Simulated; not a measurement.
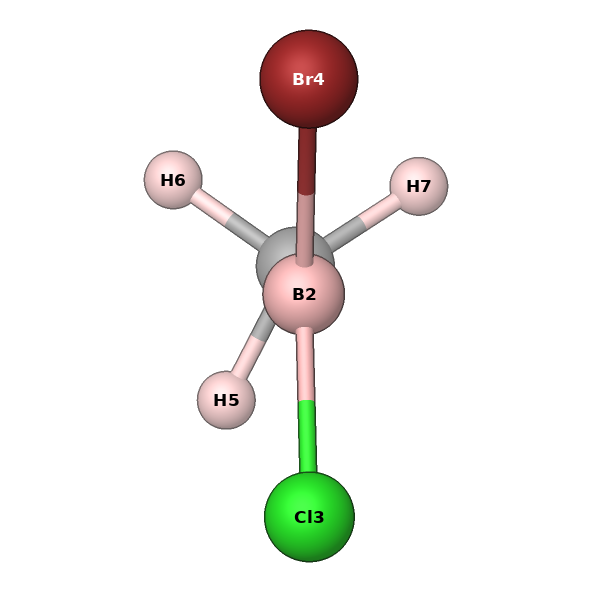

Simulated data, not a measurement (program: the program).

C1 lies behind B2. The molecule seen nearly along the B2–C1 bond, B2 in front. Atoms fade into the background with distance from the viewer. Geometry: moved along internal coordinates away from the minimum.

Question: What is the torsion angle Br4–B2–C1–H5? The sign is positive where the front bond must turn clockwise to cover the back bond.

Answer: −153°, antiperiplanar (anti).

Time and hardware: the run behind this (7 atoms in its input) took 1.5 s of wall time on 4 threads (processor not recorded). The program was a development build.
